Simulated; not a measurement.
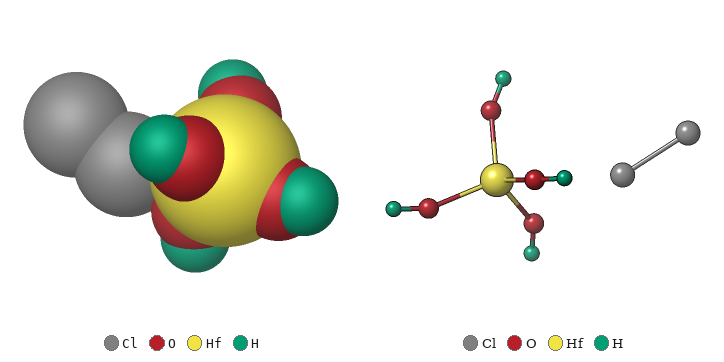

Source: calculation with the program.

Both panels show the same species.

The species is neutral and a spin singlet.

Identify the structure.

It has 11 atoms: 2 chlorine, 4 hydrogen, 1 hafnium and 4 oxygen (Cl2H4HfO4). As SMILES it reads `ClCl.[OH][Hf]([OH])([OH])[OH]`. Judged by distances it falls into 2 fragments: Cl2, H4HfO4. Coordination: 4 O bent; 1 Hf tetrahedral.

Timing: the PBE0-D4/def2-TZVP relaxation behind this (11 atoms in its input) took 53 s on one NVIDIA H100 GPU, with 3 threads (processor not recorded). The GPU was shared, and the program was a development build.
